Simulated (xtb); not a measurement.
# Geometry relaxation of C2H6SSn (part 1 of 2)

System: C2H6SSn, SMILES [SnH3][CH]1CS1.
Method: GFN2-xTB (xtb 6.7.1).

Some settings of this run were made unusual or wrong on purpose. The geometry was optimised with GFN2-xTB.

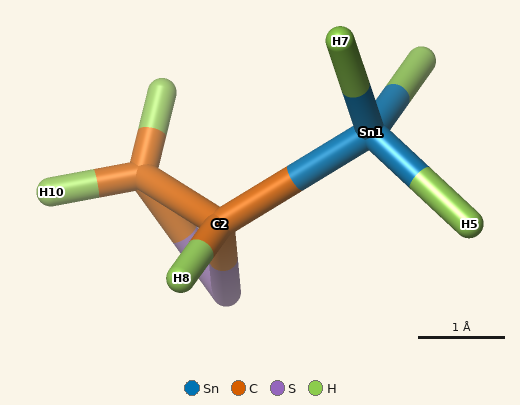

**Figure 1.** The starting structure (stick view, seen at a tilt; atoms are numbered from 1 in the order of the input). Sticks mark near contacts. Bond lengths as drawn: C–C 1.48 Å, C–H 1.08 Å, C–S 1.79 to 1.80 Å, C–Sn 2.15 Å and H–Sn 1.65 to 1.66 Å.

Input (geo.gen):
```
10 C
 Sn C S H
   1  1     -1.08639800      1.10737200      0.24317100
   2  2      0.36094800     -0.20477400     -0.65770900
   3  2      1.19912600     -1.08840700      0.17797800
   4  3     -0.07926300     -1.95035600     -0.73331700
   5  4     -2.30528100      1.41405200     -0.83084800
   6  4     -1.71295100      0.35690300      1.57541000
   7  4     -0.38085800      2.54427600      0.69483100
   8  4      0.81056200      0.14420300     -1.57896800
   9  4      1.06525200     -1.07802500      1.25176200
  10  4      2.21206500     -1.29644500     -0.13931000
```

File .CHRG:
```
0
```

File .UHF:
```
0
```

Run on 1 thread of AMD EPYC (Zen 3), 176 GiB of memory available, shared host.

Launched with:
```bash
xtb geo.gen -o fine > xtb.out
```

The program's output:
```
* xtb version 6.7.1
   ID    Z sym.   atoms
    1   50 Sn     1
    2    6 C      2, 3
    3   16 S      4
    4    1 H      5-10

           -------------------------------------------------
          |                Calculation Setup                |
           -------------------------------------------------

          program call               : xtb geo.gen -o fine
          coordinate file            : geo.gen
          omp threads                :                     1

           -------------------------------------------------
          |                 G F N 2 - x T B                 |
           -------------------------------------------------

      * Hamiltonian:
        H0-scaling (s, p, d)           1.850000    2.230000    2.230000
        zeta-weighting                 0.500000
      * Dispersion:
        s8                             2.700000
        a1                             0.520000
        a2                             5.000000
        s9                             5.000000
      * Repulsion:
        kExp                           1.500000    1.000000
        rExp                           1.000000
      * Coulomb:
        alpha                          2.000000
        third order                    shell-resolved
        anisotropic                    true
        a3                             3.000000
        a5                             4.000000
        cn-shift                       1.200000
        cn-exp                         4.000000
        max-rad                        5.000000

          ...................................................
          :                      SETUP                      :
          :.................................................:
          :  # basis functions                  34          :
          :  # atomic orbitals                  32          :
          :  # shells                           16          :
          :  # electrons                        24          :
          :  max. iterations                   250          :
          :  Hamiltonian                  GFN2-xTB          :
          :  restarted?                      false          :
          :  GBSA solvation                  false          :
          :  PC potential                    false          :
          :  electronic temp.          300.0000000     K    :
          :  accuracy                    1.0000000          :
          :  -> integral cutoff          0.2500000E+02      :
          :  -> integral neglect         0.1000000E-07      :
          :  -> SCF convergence          0.1000000E-05 Eh   :
          :  -> wf. convergence          0.1000000E-03 e    :
          :  Broyden damping             0.4000000          :
          :  net charge                          0          :
          :  unpaired electrons                  0          :
          ...................................................

 iter      E             dE          RMSdq      gap      omega  full diag
   1    -12.6251468 -0.126251E+02  0.646E+00    4.33       0.0  T
   2    -12.6661325 -0.409857E-01  0.112E+01    3.52       1.0  T
   3    -12.6416712  0.244612E-01  0.122E+01    3.49       1.0  T
   4    -12.7159033 -0.742321E-01  0.395E+00    3.47       1.0  T
   5    -12.7318999 -0.159966E-01  0.110E+00    3.51       1.0  T
   6    -12.7328099 -0.909960E-03  0.344E-01    3.55       1.0  T
   7    -12.7329137 -0.103852E-03  0.108E-01    3.57       1.0  T
   8    -12.7329173 -0.352202E-05  0.685E-02    3.57       1.0  T
   9    -12.7329208 -0.353724E-05  0.112E-02    3.58       2.8  T
  10    -12.7329209 -0.102175E-06  0.543E-03    3.57       5.8  T
  11    -12.7329209 -0.179392E-07  0.113E-03    3.57      28.0  T
  12    -12.7329209 -0.111433E-08  0.283E-04    3.57     111.9  T
  13    -12.7329209 -0.532765E-10  0.727E-05    3.57     435.0  T

   *** convergence criteria satisfied after 13 iterations ***

         #    Occupation            Energy/Eh            Energy/eV
      -------------------------------------------------------------
         1        2.0000           -0.7855748             -21.3766
       ...           ...                  ...                  ...
         6        2.0000           -0.5161259             -14.0445
         7        2.0000           -0.4756481             -12.9430
         8        2.0000           -0.4669093             -12.7052
         9        2.0000           -0.4610450             -12.5457
        10        2.0000           -0.4506884             -12.2639
        11        2.0000           -0.4354995             -11.8505
        12        2.0000           -0.3660593              -9.9610 (HOMO)
        13                         -0.2346953              -6.3864 (LUMO)
        14                         -0.1835237              -4.9939
        15                         -0.1677823              -4.5656
        16                         -0.1549132              -4.2154
        17                         -0.1528893              -4.1603
       ...                                ...                  ...
        32                          0.6577048              17.8971
      -------------------------------------------------------------
                  HL-Gap            0.1313639 Eh            3.5746 eV
             Fermi-level           -0.3003773 Eh           -8.1737 eV

 SCC (total)                   0 d,  0 h,  0 min,  0.010 sec
 SCC setup                      ...        0 min,  0.000 sec (  1.783%)
 Dispersion                     ...        0 min,  0.000 sec (  0.723%)
 classical contributions        ...        0 min,  0.000 sec (  0.299%)
 integral evaluation            ...        0 min,  0.001 sec ( 14.534%)
 iterations                     ...        0 min,  0.005 sec ( 53.726%)
 molecular gradient             ...        0 min,  0.003 sec ( 27.090%)
 printout                       ...        0 min,  0.000 sec (  1.509%)

         :::::::::::::::::::::::::::::::::::::::::::::::::::::
         ::                     SUMMARY                     ::
         :::::::::::::::::::::::::::::::::::::::::::::::::::::
         :: total energy             -12.625985233523 Eh    ::
         :: gradient norm              0.000778751757 Eh/a0 ::
         :: HOMO-LUMO gap              3.574594271152 eV    ::
         ::.................................................::
         :: SCC energy               -12.732914555409 Eh    ::
         :: -> isotropic ES            0.006181215680 Eh    ::
         :: -> anisotropic ES         -0.002234020074 Eh    ::
         :: -> anisotropic XC          0.007376548652 Eh    ::
         :: -> dispersion             -0.006382384792 Eh    ::
         :: repulsion energy           0.106929321887 Eh    ::
         :: add. restraining           0.000000000000 Eh    ::
         :: total charge              -0.000000000000 e     ::
         :::::::::::::::::::::::::::::::::::::::::::::::::::::

      -----------------------------------------------------------
     |                   =====================                   |
     |                        A N C O P T                        |
     |                   =====================                   |
     |               Approximate Normal Coordinate               |
     |                Rational Function Optimizer                |
      -----------------------------------------------------------
      -----------------------------------------------------------
     |                   =====================                   |
     |                        A N C O P T                        |
     |                   =====================                   |
     |               Approximate Normal Coordinate               |
     |                Rational Function Optimizer                |
      -----------------------------------------------------------

          ...................................................
          :                      SETUP                      :
          :.................................................:
          :   optimization level            normal          :
          :   max. optcycles                   200          :
          :   ANC micro-cycles                  20          :
          :   degrees of freedom                24          :
          :.................................................:
          :   RF solver                   davidson          :
          :   write xtbopt.log                true          :
          :   linear?                        false          :
          :   energy convergence         0.5000000E-05 Eh   :
          :   grad. convergence          0.1000000E-02 Eh/α :
          :   maxmium RF displ.          1.0000000          :
          :   Hlow (freq-cutoff)         0.1000000E-01      :
          :   Hmax (freq-cutoff)         5.0000000          :
          :   S6 in model hess.         20.0000000          :
          ...................................................

generating ANC from exact Hessian ...
Using Lindh-Hessian (1995)
 Shifting diagonal of input Hessian by    9.3526166665611650E-003
 Lowest  eigenvalues of input Hessian
    0.000000    0.000000    0.000000    0.000000    0.000000    0.000000
    0.010000    0.010650    0.010894    0.011936    0.012401    0.012798
    0.014137    0.016925    0.054203    0.059001    0.067927    0.109957
 Highest eigenvalues
    0.398083    0.733350    0.892605    1.012052    1.216882    1.587085

........................................................................
.............................. CYCLE    1 ..............................
........................................................................

 iter      E             dE          RMSdq      gap      omega  full diag
   1    -12.7329209 -0.127329E+02  0.379E-05    3.57       0.0  T
   2    -12.7329209 -0.628830E-12  0.163E-05    3.57    1937.3  T
   3    -12.7329209 -0.142109E-13  0.188E-05    3.57    1678.9  T
     SCC iter.                  ...        0 min,  0.002 sec
     gradient                   ...        0 min,  0.003 sec
 * total energy  :   -12.6259852 Eh     change       -0.5831780E-11 Eh
   gradient norm :     0.0007755 Eh/α   predicted     0.0000000E+00 (-100.00%)
   displ. norm   :     0.0221455 α      lambda       -0.4101810E-05
   maximum displ.:     0.0160247 α      in ANC's #1, #7, #8, ...

   *** GEOMETRY OPTIMIZATION CONVERGED AFTER 1 ITERATIONS ***

------------------------------------------------------------------------
 total energy gain   :        -0.0000000 Eh       -0.0000 kcal/mol
 total RMSD          :         0.0000000 a0        0.0000 Å
 total power (kW/mol):        -0.0000000 (step)   -0.0000 (real)
------------------------------------------------------------------------

 ANCopt (total)                0 d,  0 h,  0 min,  0.008 sec
 optimizer setup                ...        0 min,  0.000 sec (  2.160%)
 model hessian                  ...        0 min,  0.001 sec (  9.538%)
 ANC generation                 ...        0 min,  0.000 sec (  2.688%)
 coordinate transformation      ...        0 min,  0.000 sec (  0.448%)
 single point calculation       ...        0 min,  0.006 sec ( 80.134%)
 optimization log               ...        0 min,  0.000 sec (  1.287%)
 hessian update                 ...        0 min,  0.000 sec (  0.032%)
 rational function              ...        0 min,  0.000 sec (  2.069%)

================
 final structure:
================
10 C
 Sn C S H
    1    1   -1.08639800000000E+00    1.10737200000000E+00    2.43171000000000E-01
    2    2    3.60948000000000E-01   -2.04774000000000E-01   -6.57709000000000E-01
    3    2    1.19912600000000E+00   -1.08840700000000E+00    1.77978000000000E-01
    4    3   -7.92630000000000E-02   -1.95035600000000E+00   -7.33317000000000E-01
    5    4   -2.30528100000000E+00    1.41405200000000E+00   -8.30848000000000E-01
    6    4   -1.71295100000000E+00    3.56903000000000E-01    1.57541000000000E+00
    7    4   -3.80858000000000E-01    2.54427600000000E+00    6.94831000000000E-01
    8    4    8.10562000000000E-01    1.44203000000000E-01   -1.57896800000000E+00
    9    4    1.06525200000000E+00   -1.07802500000000E+00    1.25176200000000E+00
   10    4    2.21206500000000E+00   -1.29644500000000E+00   -1.39310000000000E-01

 Bond Distances (Angstroems)
```

Cost: the xtb run behind this (10 atoms in its input) took 0.08 s of wall time on one thread of AMD EPYC 7R43 (Zen 3). The machine was shared, so the time is rough.
